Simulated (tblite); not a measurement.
## Frequency calculation of C5H16N2OSi2

The run: frequency calculation of C5H16N2OSi2. Method and program: GFN2-xTB harmonic vibrations, gas phase (tblite 0.8.0).

It belongs to a series of runs on one base structure; here: H on Si replaced by OSiMe3.

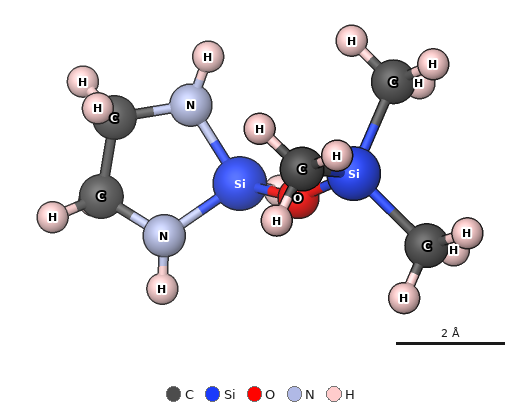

*The structure as given in the input (ball-and-stick view, seen at a tilt).*

Summary:

```json
{"quantity": "outcome", "value": "converged"}
{"quantity": "total energy", "value": "−880.6681 eV"}
{"quantity": "zero-point energy", "value": "132.6150 kcal/mol"}
{"quantity": "hardware", "value": "1 CPU thread, shared host"}
{"quantity": "wall time", "value": "1.7 s"}
{"quantity": "peak memory", "value": "0.18 GiB"}
```

Input file:
```
{"job": {"kind": "ir", "xc": "GFN2-xTB", "basis": "xTB"}, "charge": 0, "multiplicity": 1}
C     -2.012688     1.555042     0.816833
Si    -1.851057    -0.119531    -0.077253
C     -3.068998    -0.248212    -1.532969
C     -2.090267    -1.564057     1.143294
O     -0.362875    -0.227074    -0.732783
Si     1.209954    -0.593657    -0.717043
N      2.049715    -0.731074     0.771752
C      3.087394     0.265597     0.914999
C      3.409977     0.749951    -0.499477
N      2.156161     0.750362    -1.219403
H     -1.300921     1.634883     1.633138
H     -1.817056     2.377523     0.135387
H     -3.006390     1.698910     1.230054
H     -2.925224     0.566501    -2.235972
H     -2.931226    -1.177086    -2.078102
H     -4.098947    -0.212879    -1.192522
H     -1.387089    -1.500130     1.968476
H     -1.926625    -2.518650     0.651974
H     -3.090402    -1.577760     1.564708
H      1.320145    -1.846460    -1.463215
H      1.662404    -1.060966     1.637867
H      3.976919    -0.166740     1.387330
H      2.749372     1.112034     1.528043
H      4.137697     0.067195    -0.960072
H      3.843979     1.753956    -0.481494
H      2.245003     1.034934    -2.180275
```

The first line tells a small driver script what to run in tblite; the rest is the geometry in Å.

Command:
```bash
OMP_NUM_THREADS=1 python <driver script> task.json out
```

Log:
```
mode    cm-1     km/mol
  1     -23.6      1.22
  2     -10.0      0.03
  3      33.1      0.44
  4      79.8      0.00
  5      91.6      0.67
  6      97.3      1.03
  7     108.5      0.05
  8     136.1      0.60
  9     150.6      0.24
 10     162.7      2.87
 11     182.8      1.76
 12     197.0      5.44
 13     220.5     12.53
 14     245.5     21.56
 15     291.9     45.70
 16     342.3    128.29
 17     424.1     43.53
 18     519.6     70.43
 19     567.5     16.34
 20     603.2     91.19
 21     644.2     41.69
 22     664.2      6.75
 23     734.1     13.32
 24     739.0     12.22
 25     755.5    209.74
 26     772.2      0.11
 27     789.2      1.81
 28     792.2      2.12
 29     850.6     50.63
 30     851.3    132.69
 31     856.5    214.76
 32     863.4    226.74
 33     891.4    121.21
 34     897.8     80.97
 35     959.2      3.26
 36    1072.8    803.64
 37    1083.6    225.51
 38    1097.8     23.10
 39    1149.1      4.69
 40    1168.8    125.39
 41    1186.6     32.77
 42    1259.5      4.35
 43    1264.2    125.69
 44    1343.9     18.22
 45    1371.7     21.23
 46    1372.6     20.82
 47    1374.9     13.18
 48    1377.3     24.76
 49    1482.0      0.01
 50    1485.0      0.13
 51    1487.2      0.15
 52    1487.6      0.16
 53    1489.6      0.34
 54    1491.2      0.62
 55    1492.9      0.95
 56    1500.5      4.99
 57    2257.6    308.57
 58    2850.5     14.89
 59    2867.3    158.62
 60    2913.1     84.49
 61    2939.4     89.90
 62    3037.1     11.45
 63    3040.0     25.69
 64    3040.7     19.07
 65    3041.5     18.02
 66    3043.5     12.91
 67    3045.6     24.25
 68    3047.3     40.00
 69    3049.3     21.53
 70    3051.8     93.89
 71    3484.1      3.61
 72    3503.0      3.03
```

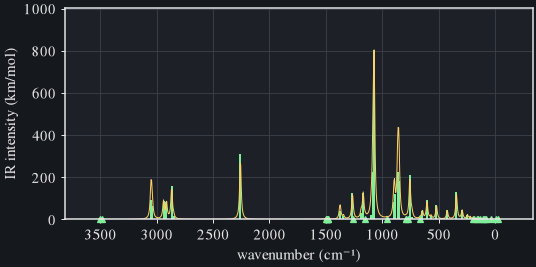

*Harmonic infrared spectrum, unscaled: sticks (degenerate modes added up, dark ones marked on the axis) with a Lorentzian envelope of 16 cm⁻¹ full width, scaled to the tallest stick; imaginary modes are drawn at negative wavenumbers.*

72 modes from 24i to 3503 cm⁻¹, 2 imaginary beyond 8i (24i, 10i cm⁻¹): not a minimum. The strongest line is at 1073 cm⁻¹ (804 km/mol).

Hardware: one thread of Arm Neoverse V1. The machine was shared with other jobs.
